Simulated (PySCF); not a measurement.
**EPR calculation of C$_{4}$H$_{7}$F$_{3}$Ge (charge −1)**

The run: EPR calculation of C$_{4}$H$_{7}$F$_{3}$Ge, charge −1, multiplicity 2. Method and program: UKS B3LYP, def2-TZVP-core on Ge, pcH-1 on C F H, non-relativistic, mean-field spin-orbit, GIAO (PySCF 2.14.0).

It belongs to a series of runs on one base structure; here: electron added.

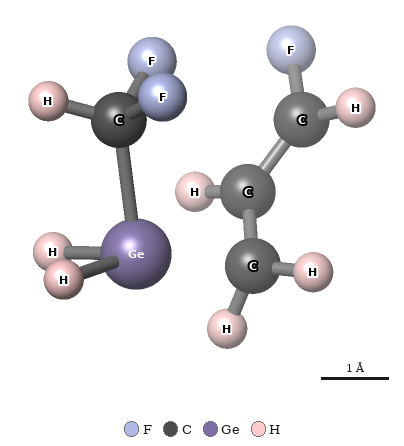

The structure (ball-and-stick view, seen at a tilt). Sticks mark near contacts.

Input
```
{"job": {"kind": "epr", "basis": "pcH-1"}, "charge": -1, "multiplicity": 2}
F      2.306567    -0.245056     2.470473
C      1.992024    -0.522740     1.163715
C      1.658837     0.457355     0.303181
C      1.307865     0.263874    -1.048040
Ge    -1.189567     0.324017    -1.325109
C     -2.042734    -0.488920     0.375141
F     -1.207916    -0.579570     1.458921
F     -2.460471    -1.789599     0.157589
H      2.042534    -1.578364     0.955694
H      1.626179     1.466594     0.693688
H      1.468188     1.099082    -1.713202
H      1.541936    -0.698524    -1.480817
H     -1.350087     1.813084    -0.741765
H     -2.764764     0.430699    -2.010116
H     -2.933007     0.056057     0.718734
```

The first line tells a small driver script what to run in PySCF; the rest is the geometry in Å.

Command:
```bash
OMP_NUM_THREADS=1 python <driver script> task.json out
```

The program's output
```
UKS, coarse grid
  cycle   1  E = -2533.01729011  |g| = 1.42e+00
  cycle   2  E = -2532.82810185  |g| = 1.20e+00
  cycle   3  E = -2533.11435186  |g| = 4.69e-01
  cycle   4  E = -2533.18769830  |g| = 1.22e-01
  cycle   5  E = -2533.19393198  |g| = 3.54e-02
  cycle   6  E = -2533.19449845  |g| = 1.14e-02
  cycle   7  E = -2533.19456807  |g| = 4.16e-03
  cycle   8  E = -2533.19458282  |g| = 1.95e-03
  cycle   9  E = -2533.19459140  |g| = 1.10e-03
  cycle  10  E = -2533.19459215  |g| = 4.60e-04
UKS, final grid
  cycle   1  E = -2533.19463404  |g| = 5.50e-04
  cycle   2  E = -2533.19463397  |g| = 8.46e-04
  cycle   3  E = -2533.19463421  |g| = 9.17e-05
  cycle   4  E = -2533.19463422  |g| = 7.80e-05
  cycle   5  E = -2533.19463423  |g| = 3.48e-05
  cycle   6  E = -2533.19463424  |g| = 2.15e-05
E = -2533.19463424 Eh   <S^2> = 0.7687 (exact 0.7500)
g shifts (ppm)      1          2          3
  rmc          -177       -177       -177
  gc             29         55         21
  oz_so       -1041        951       4856
  total       -1189        829       4699
hyperfine (MHz)  atom isotope    a_iso     a_fc   dipolar eigenvalues
    0   19F      56.35      56.33    -94.18    -76.19    170.38
    1   13C      40.79      40.77    -31.61    -31.47     63.08
    2   13C     -22.50     -22.51    -18.67      6.91     11.76
    3   13C     179.61     179.62    -32.64    -31.74     64.38
    4  73Ge    -260.65    -261.45    -17.04      3.87     13.16
    5   13C      -7.66      -7.68     -1.65     -0.98      2.63
    6   19F       7.42       7.54     -4.30     -0.23      4.53
    7   19F       4.37       4.28     -1.44     -0.88      2.32
    8    1H     -25.69     -25.71    -12.98     -0.83     13.81
    9    1H       6.99       6.99     -3.47     -1.20      4.67
   10    1H     -29.23     -29.24    -15.74     -3.86     19.61
   11    1H     -24.99     -24.99    -13.82     -4.12     17.94
   12    1H     -19.56     -19.58     -3.06     -0.52      3.58
   13    1H     253.12     253.08     -1.41     -0.21      1.62
   14    1H       7.79       7.80     -2.03      0.62      1.41
```

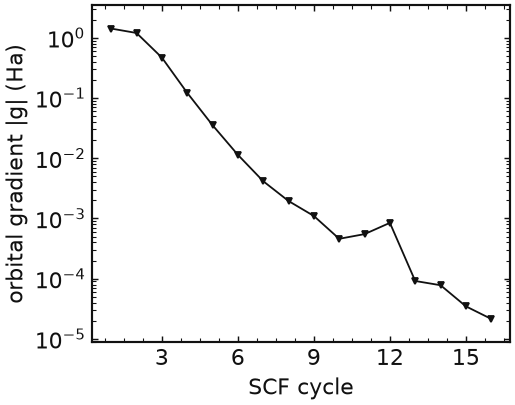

Convergence of the self-consistent field: orbital gradient |g| against the SCF cycle. All cycles printed in the log are drawn one after another.

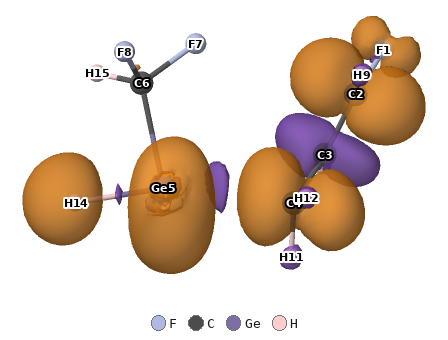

Isosurfaces of the spin density (α minus β) at +0.015 (orange) and −0.015 e/Å³ (purple), seen face on. The unpaired spin (1 electron) lies mostly on Ge5 (about 0.3), C4 (about 0.3), C2 (about 0.2) and H14 (about 0.1), in electrons by Hirshfeld's partition.

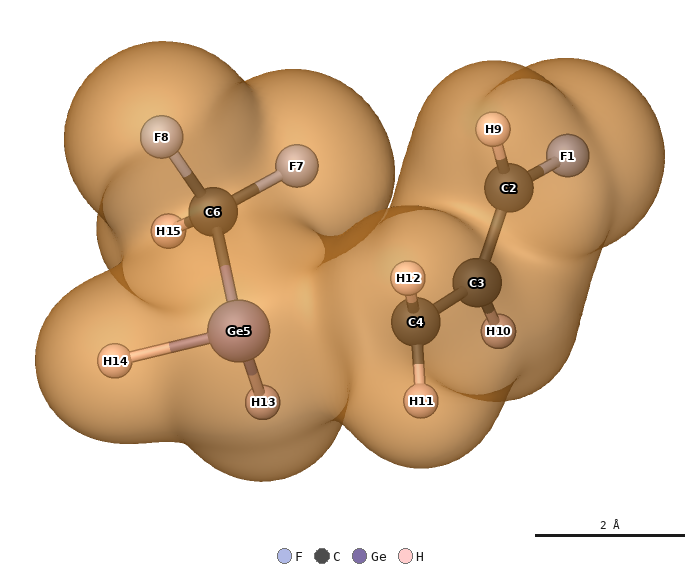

Isosurface of the total electron density at 0.05 e/Å³ (orange), seen at a tilt. At this value the surface is in one piece. On the grid the lowest density along these lines, outside the cores, is 0.32 e/Å³ (C···Ge, 2.51 Å), 2.3 e/Å³ (C–C, 1.35 Å), 1.7 e/Å³ (C–F, 1.37 Å) and 0.73 e/Å³ (C–Ge, 2.07 Å).

Results in brief

```tsv
quantity	value
outcome	converged
total energy	−2533.194634 hartree
⟨S²⟩	0.769
isotropic g	2.0038
hardware	1 CPU thread, shared host
wall time	6.2 min
peak memory	1.4 GiB
```

Hardware used: one thread of Arm Neoverse N1. The machine was shared with other jobs.
